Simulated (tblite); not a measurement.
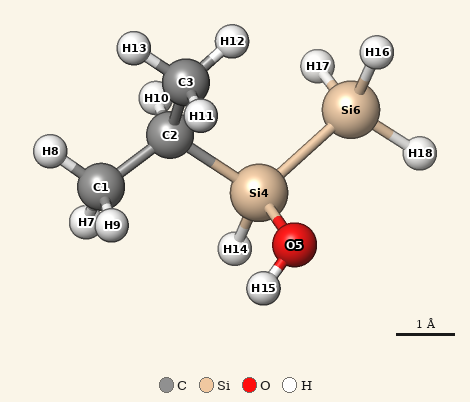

The structure as given in the input (ball-and-stick view, seen at a tilt; atoms are numbered from 1 in the order of the input).

Geometry relaxation, with input and output: C3H12OSi2 (part 1 of 4)

- system: C3H12OSi2
- method: GFN2-xTB geometry optimisation, gas phase (tblite 0.8.0)

It belongs to a series of runs on one base structure; here: constitutional isomer.

**Input**
```
{"job": {"kind": "relax", "xc": "GFN2-xTB", "basis": "xTB"}, "charge": 0, "multiplicity": 1}
C     -1.662100    -0.260100    -1.381700
C     -0.682500     0.381800    -0.405400
C     -1.362400     0.592700     0.958900
Si     0.952900    -0.611000    -0.272800
O      0.711600    -2.088800     0.491800
Si     2.546500     0.669700     0.826500
H     -1.227000    -0.364800    -2.380900
H     -2.558100     0.372700    -1.481400
H     -1.987900    -1.253100    -1.044300
H     -0.408200     1.360400    -0.792100
H     -1.671800    -0.355600     1.412700
H     -0.723700     1.116500     1.665100
H     -2.279300     1.206300     0.841700
H      1.419000    -0.914700    -1.646600
H      0.218100    -2.745800    -0.019600
H      2.101900     0.992700     2.224300
H      2.748500     1.954400     0.099700
H      3.855800    -0.047200     0.892400
```

The first line tells a small driver script what to run in tblite; the rest is the geometry in Å.

Hardware: 1 CPU thread, shared host.

Launch command:
```bash
OMP_NUM_THREADS=1 python <driver script> task.json out
```

**Log**
```
step      E/eV     max force
  0    -546.80169    1.117
  1    -546.85201    0.614
  2    -546.87588    0.448
  3    -546.88567    0.403
  4    -546.89709    0.242
  5    -546.90037    0.205
  6    -546.90668    0.210
  7    -546.91122    0.205
  8    -546.91525    0.177
  9    -546.91813    0.187
 10    -546.92149    0.218
 11    -546.92514    0.206
 12    -546.92818    0.145
 13    -546.93018    0.104
 14    -546.93172    0.097
 15    -546.93336    0.097
 16    -546.93515    0.115
 17    -546.93667    0.103
 18    -546.93781    0.091
 19    -546.93890    0.088
 20    -546.94032    0.111
 21    -546.94199    0.104
 22    -546.94349    0.085
 23    -546.94462    0.086
 24    -546.94562    0.086
 25    -546.94669    0.098
 26    -546.94782    0.082
 27    -546.94885    0.074
 28    -546.94964    0.065
 29    -546.95018    0.044
 30    -546.95054    0.039
 31    -546.95082    0.036
 32    -546.95105    0.032
 33    -546.95123    0.026
 34    -546.95137    0.026
 35    -546.95150    0.025
 36    -546.95163    0.040
 37    -546.95176    0.033
 38    -546.95191    0.032
 39    -546.95209    0.032
 40    -546.95225    0.033
 41    -546.95244    0.038
 42    -546.95265    0.035
 43    -546.95284    0.032
 44    -546.95301    0.039
 45    -546.95318    0.036
 46    -546.95339    0.035
 47    -546.95363    0.040
 48    -546.95385    0.045
 49    -546.95405    0.036
 50    -546.95424    0.038
 51    -546.95444    0.033
 52    -546.95463    0.032
 53    -546.95477    0.023
 54    -546.95487    0.025
 55    -546.95496    0.024
 56    -546.95509    0.029
 57    -546.95526    0.037
 58    -546.95542    0.031
 59    -546.95554    0.030
 60    -546.95562    0.024
 61    -546.95569    0.023
 62    -546.95576    0.020
 63    -546.95580    0.016
 64    -546.95585    0.017
 65    -546.95591    0.024
 66    -546.95600    0.035
 67    -546.95611    0.034
 68    -546.95622    0.025
 69    -546.95631    0.024
 70    -546.95641    0.028
 71    -546.95652    0.035
 72    -546.95663    0.027
 73    -546.95672    0.026
 74    -546.95681    0.031
 75    -546.95694    0.041
 76    -546.95712    0.048
 77    -546.95731    0.035
 78    -546.95745    0.031
 79    -546.95759    0.035
 80    -546.95778    0.049
 81    -546.95812    0.075
 82    -546.95864    0.085
 83    -546.95919    0.063
 84    -546.95953    0.033
 85    -546.95968    0.038
 86    -546.95981    0.040
 87    -546.95999    0.036
 88    -546.96028    0.020
 89    -546.96051    0.032
 90    -546.96061    0.033
 91    -546.96071    0.030
 92    -546.96082    0.023
 93    -546.96093    0.025
 94    -546.96108    0.037
 95    -546.96135    0.048
 96    -546.96177    0.052
 97    -546.96222    0.046
 98    -546.96252    0.029
 99    -546.96265    0.023
100    -546.96274    0.021
101    -546.96286    0.029
102    -546.96308    0.027
103    -546.96321    0.024
104    -546.96336    0.031
105    -546.96355    0.029
106    -546.96381    0.039
107    -546.96403    0.037
108    -546.96417    0.027
109    -546.96425    0.021
110    -546.96435    0.025
111    -546.96451    0.038
112    -546.96474    0.046
113    -546.96498    0.035
114    -546.96512    0.029
115    -546.96521    0.023
116    -546.96526    0.020
117    -546.96531    0.017
118    -546.96534    0.015
119    -546.96538    0.015
120    -546.96541    0.013
121    -546.96543    0.010
122    -546.96545    0.013
123    -546.96547    0.011
124    -546.96549    0.009
```

**Trajectory as extended XYZ (Å, eV, eV/Å), 45 of the 125 frames kept, from step=0 to step=124**
```
18
Properties=species:S:1:pos:R:3:forces:R:3 step=0 energy=-546.80169
C    -1.6621   -0.2601   -1.3817   -0.4280   0.0900  -0.2090
C    -0.6825    0.3818   -0.4054   -0.1020  -0.3600   0.3580
C    -1.3624    0.5927    0.9589   -0.5410   0.1460  -0.1860
Si    0.9529   -0.6110   -0.2728    0.2230  -0.6230   0.5230
O     0.7116   -2.0888    0.4918   -0.1190   0.6210  -0.9210
Si    2.5465    0.6697    0.8265   -0.0570  -0.2220   0.3260
H    -1.2270   -0.3648   -2.3809   -0.0070   0.0040   0.2290
H    -2.5581    0.3727   -1.4814    0.2000  -0.2500   0.0250
H    -1.9879   -1.2531   -1.0443    0.1260   0.2960  -0.0280
H    -0.4082    1.3604   -0.7921   -0.0710   0.2330  -0.1040
H    -1.6718   -0.3556    1.4127    0.1740   0.1470  -0.1820
H    -0.7237    1.1165    1.6651    0.1480  -0.0530  -0.0700
H    -2.2793    1.2063    0.8417    0.4290  -0.3010  -0.0140
H     1.4190   -0.9147   -1.6466   -0.1740  -0.0370   0.0340
H     0.2181   -2.7458   -0.0196    0.2730   0.3160   0.4370
H     2.1019    0.9927    2.2243    0.3140  -0.0340  -0.5080
H     2.7485    1.9544    0.0997    0.0060  -0.3300   0.2550
H     3.8558   -0.0472    0.8924   -0.3940   0.3570   0.0340
18
Properties=species:S:1:pos:R:3:forces:R:3 step=3 energy=-546.88567
C    -1.6708   -0.2569   -1.3848    0.0920   0.0300   0.0810
C    -0.6852    0.3725   -0.3972    0.0460   0.0670  -0.0840
C    -1.3716    0.5952    0.9546    0.1350  -0.0490  -0.0400
Si    0.9631   -0.6214   -0.2585   -0.0380   0.3420  -0.2090
O     0.7115   -2.0629    0.4598    0.1170  -0.0060   0.1160
Si    2.5399    0.6567    0.8378   -0.1160  -0.1090  -0.0790
H    -1.2259   -0.3644   -2.3713    0.0520   0.0090   0.0080
H    -2.5568    0.3653   -1.4814   -0.1010   0.0210  -0.0140
H    -1.9839   -1.2416   -1.0448   -0.0220  -0.0290   0.0380
H    -0.4146    1.3621   -0.7933   -0.0810  -0.0780   0.0320
H    -1.6643   -0.3509    1.4041    0.0240  -0.0720  -0.0270
H    -0.7186    1.1114    1.6570    0.0690  -0.0270  -0.0710
H    -2.2691    1.1983    0.8383   -0.0710   0.0370  -0.0630
H     1.4075   -0.9159   -1.6426   -0.1200   0.0160   0.0250
H     0.2251   -2.7388   -0.0023   -0.0770  -0.1040   0.0430
H     2.1195    0.9925    2.2014    0.1230   0.0540   0.0250
H     2.7484    1.9328    0.1160   -0.0070  -0.2070   0.1560
H     3.8369   -0.0279    0.8956   -0.0250   0.1070   0.0620
18
Properties=species:S:1:pos:R:3:forces:R:3 step=6 energy=-546.90668
C    -1.6700   -0.2542   -1.3813   -0.0900  -0.0300  -0.0660
C    -0.6857    0.3765   -0.4027   -0.0990   0.0280  -0.0100
C    -1.3649    0.5915    0.9488   -0.0490   0.0070   0.0140
Si    0.9547   -0.6016   -0.2754   -0.0540  -0.2020   0.0240
O     0.7247   -2.0510    0.4535    0.0400   0.0570  -0.0230
Si    2.5238    0.6367    0.8372    0.0210  -0.0470   0.1400
H    -1.2191   -0.3628   -2.3657   -0.0110  -0.0040  -0.0020
H    -2.5645    0.3628   -1.4824    0.0310  -0.0280  -0.0060
H    -1.9841   -1.2399   -1.0392    0.0120   0.0050   0.0190
H    -0.4266    1.3628   -0.7937   -0.0200   0.1380  -0.0630
H    -1.6567   -0.3583    1.3958    0.0390  -0.0020  -0.0350
H    -0.7057    1.1064    1.6451    0.0290  -0.0100  -0.0180
H    -2.2677    1.1959    0.8293    0.0690  -0.0480   0.0140
H     1.3873   -0.9136   -1.6455   -0.0450   0.0170  -0.1740
H     0.2240   -2.7392    0.0175    0.0240   0.0680   0.1020
H     2.1421    1.0005    2.2017    0.0310   0.0110   0.0840
H     2.7480    1.9033    0.1393    0.0050   0.0760  -0.0400
H     3.8316   -0.0095    0.9060    0.0660  -0.0380   0.0420
18
Properties=species:S:1:pos:R:3:forces:R:3 step=8 energy=-546.91525
C    -1.6748   -0.2556   -1.3835   -0.0390   0.0060  -0.0360
C    -0.6928    0.3837   -0.4095   -0.0120  -0.0020  -0.0130
C    -1.3623    0.5891    0.9467   -0.0100   0.0120  -0.0150
Si    0.9415   -0.6021   -0.2888    0.1550  -0.0510   0.0600
O     0.7368   -2.0443    0.4533    0.0070   0.0200   0.0010
Si    2.5157    0.6223    0.8443    0.0870   0.0280   0.1520
H    -1.2154   -0.3621   -2.3640   -0.0660  -0.0320  -0.0230
H    -2.5680    0.3603   -1.4837   -0.0270  -0.0250  -0.0430
H    -1.9842   -1.2408   -1.0336    0.0160   0.0280  -0.0170
H    -0.4355    1.3740   -0.7989   -0.0490   0.0450  -0.0400
H    -1.6499   -0.3650    1.3891    0.0400   0.0400  -0.0280
H    -0.6950    1.1033    1.6370   -0.0240  -0.0250  -0.0090
H    -2.2635    1.1921    0.8248    0.0120  -0.0180   0.0790
H     1.3717   -0.9102   -1.6625   -0.0540   0.0160  -0.1360
H     0.2243   -2.7345    0.0370   -0.0050   0.0130   0.0830
H     2.1566    1.0075    2.2151    0.0130  -0.0490  -0.0070
H     2.7481    1.8927    0.1493   -0.0190   0.0410  -0.0360
H     3.8379   -0.0040    0.9163   -0.0250  -0.0470   0.0290
18
Properties=species:S:1:pos:R:3:forces:R:3 step=11 energy=-546.92514
C    -1.6827   -0.2557   -1.3893    0.0680   0.0240   0.0280
C    -0.6975    0.3915   -0.4205    0.1100  -0.0160  -0.0340
C    -1.3584    0.5877    0.9408    0.0590  -0.0050  -0.0380
Si    0.9481   -0.6026   -0.2999    0.0700   0.1800  -0.0730
O     0.7523   -2.0359    0.4563    0.0180   0.0050   0.0150
Si    2.5192    0.6134    0.8669    0.0320   0.0780  -0.1200
H    -1.2216   -0.3665   -2.3674   -0.0700  -0.0360  -0.0620
H    -2.5777    0.3548   -1.4921   -0.0490  -0.0050  -0.0370
H    -1.9828   -1.2391   -1.0301   -0.0120  -0.0020  -0.0220
H    -0.4529    1.3895   -0.8098   -0.0280  -0.0980  -0.0010
H    -1.6371   -0.3688    1.3785    0.0120  -0.0240   0.0030
H    -0.6863    1.0971    1.6279    0.0000   0.0080   0.0210
H    -2.2600    1.1871    0.8322   -0.0620   0.0330   0.0620
H     1.3456   -0.9032   -1.6975   -0.0590   0.0300   0.0790
H     0.2223   -2.7290    0.0701   -0.0290  -0.0100   0.0520
H     2.1728    1.0080    2.2333   -0.0290  -0.0470   0.0600
H     2.7446    1.8848    0.1564   -0.0270  -0.0480   0.0340
H     3.8431   -0.0070    0.9325   -0.0030  -0.0660   0.0330
18
Properties=species:S:1:pos:R:3:forces:R:3 step=14 energy=-546.93172
C    -1.6836   -0.2543   -1.3930   -0.0160  -0.0350  -0.0310
C    -0.6931    0.3938   -0.4294   -0.0610  -0.0030   0.0110
C    -1.3523    0.5869    0.9344   -0.0100  -0.0050   0.0320
Si    0.9603   -0.5904   -0.3101   -0.0890   0.0010   0.0150
O     0.7644   -2.0248    0.4558    0.0280   0.0810  -0.0460
Si    2.5262    0.6146    0.8742   -0.0130  -0.0310  -0.0080
H    -1.2348   -0.3738   -2.3765   -0.0260  -0.0130  -0.0310
H    -2.5863    0.3493   -1.5011    0.0540  -0.0090   0.0240
H    -1.9825   -1.2370   -1.0306   -0.0070  -0.0120  -0.0040
H    -0.4658    1.3917   -0.8190    0.0490  -0.0010  -0.0330
H    -1.6262   -0.3723    1.3709    0.0180  -0.0190  -0.0090
H    -0.6809    1.0938    1.6243    0.0210   0.0100   0.0040
H    -2.2609    1.1851    0.8445    0.0400  -0.0250  -0.0060
H     1.3225   -0.8952   -1.7133    0.0030   0.0190   0.0530
H     0.2190   -2.7235    0.0991    0.0100   0.0780   0.0430
H     2.1802    1.0008    2.2483   -0.0220  -0.0600  -0.0260
H     2.7401    1.8788    0.1628    0.0230   0.0680  -0.0060
H     3.8450   -0.0171    0.9468   -0.0030  -0.0440   0.0170
18
Properties=species:S:1:pos:R:3:forces:R:3 step=17 energy=-546.93667
C    -1.6851   -0.2586   -1.3992   -0.0430  -0.0170  -0.0030
C    -0.6973    0.3958   -0.4360   -0.0460   0.0180  -0.0140
C    -1.3472    0.5849    0.9334   -0.0110  -0.0060  -0.0070
Si    0.9556   -0.5745   -0.3176    0.0130  -0.0120   0.0480
O     0.7791   -2.0049    0.4507    0.0250  -0.0120   0.0630
Si    2.5294    0.6120    0.8745    0.0090  -0.0060   0.0380
H    -1.2492   -0.3819   -2.3890    0.0260   0.0000   0.0310
H    -2.5861    0.3447   -1.5043   -0.0160   0.0200   0.0200
H    -1.9841   -1.2388   -1.0317   -0.0030  -0.0330  -0.0010
H    -0.4682    1.3906   -0.8309    0.0030   0.0370  -0.0160
H    -1.6147   -0.3791    1.3643    0.0200   0.0080   0.0090
H    -0.6731    1.0927    1.6219    0.0070  -0.0250  -0.0300
H    -2.2572    1.1807    0.8532    0.0090  -0.0150  -0.0120
H     1.3052   -0.8852   -1.7153    0.0490   0.0120  -0.0640
H     0.2171   -2.7063    0.1287   -0.0090   0.0640   0.0080
H     2.1814    0.9841    2.2558   -0.0160  -0.0570  -0.0840
H     2.7406    1.8830    0.1690    0.0440   0.0230   0.0310
H     3.8449   -0.0328    0.9608   -0.0580   0.0000  -0.0170
18
Properties=species:S:1:pos:R:3:forces:R:3 step=20 energy=-546.94032
C    -1.6920   -0.2636   -1.4036    0.0170   0.0290   0.0400
C    -0.7047    0.3995   -0.4441    0.0820  -0.0270  -0.0150
C    -1.3442    0.5825    0.9306    0.0160  -0.0020  -0.0370
Si    0.9540   -0.5640   -0.3200    0.0460  -0.0030  -0.0800
O     0.7952   -1.9907    0.4573    0.0080   0.0000   0.0570
Si    2.5323    0.6098    0.8766   -0.0200   0.0310  -0.1050
H    -1.2564   -0.3881   -2.3936    0.0140   0.0070   0.0400
H    -2.5900    0.3436   -1.5043   -0.0580  -0.0120  -0.0050
H    -1.9861   -1.2449   -1.0327   -0.0100   0.0100  -0.0060
H    -0.4716    1.3947   -0.8425   -0.0640  -0.0290   0.0170
H    -1.6028   -0.3839    1.3604   -0.0010  -0.0010   0.0080
H    -0.6652    1.0883    1.6151    0.0100  -0.0060  -0.0250
H    -2.2544    1.1754    0.8585   -0.0480   0.0120   0.0010
H     1.2985   -0.8748   -1.7254    0.0330   0.0200   0.0300
H     0.2134   -2.6832    0.1538   -0.0260   0.0200   0.0020
H     2.1790    0.9634    2.2530   -0.0490  -0.0050   0.0480
H     2.7482    1.8885    0.1800    0.0460  -0.0290   0.0620
H     3.8379   -0.0460    0.9693    0.0050  -0.0170  -0.0300
18
Properties=species:S:1:pos:R:3:forces:R:3 step=23 energy=-546.94462
C    -1.6990   -0.2664   -1.4035    0.0170   0.0020   0.0000
C    -0.7053    0.3986   -0.4526   -0.0100  -0.0240   0.0300
C    -1.3406    0.5796    0.9240    0.0040  -0.0020   0.0220
Si    0.9590   -0.5556   -0.3281   -0.0060  -0.0190  -0.0390
O     0.8120   -1.9736    0.4722   -0.0430   0.0440  -0.0600
Si    2.5335    0.6118    0.8667   -0.0080  -0.0220   0.0390
H    -1.2620   -0.3935   -2.3920   -0.0130   0.0210  -0.0060
H    -2.5998    0.3407   -1.5025    0.0150  -0.0550  -0.0010
H    -1.9902   -1.2507   -1.0355   -0.0100   0.0460   0.0170
H    -0.4816    1.3947   -0.8528   -0.0440  -0.0250   0.0120
H    -1.5903   -0.3876    1.3585   -0.0160   0.0020  -0.0160
H    -0.6562    1.0830    1.6041    0.0060   0.0350  -0.0040
H    -2.2561    1.1698    0.8632    0.0240  -0.0220  -0.0180
H     1.3028   -0.8611   -1.7311    0.0330  -0.0250  -0.0120
H     0.2061   -2.6508    0.1792   -0.0010   0.0000   0.0360
H     2.1649    0.9349    2.2480   -0.0380   0.0150   0.0290
H     2.7672    1.8966    0.2001    0.0550   0.0410   0.0130
H     3.8268   -0.0640    0.9703    0.0360  -0.0100  -0.0430
```

Cost: the GFN2-xTB geometry optimisation behind this (18 atoms in its input) took 1.4 s on one thread of Arm Neoverse N1, with a peak memory of 0.18 GiB. The machine was shared, so the time is rough.
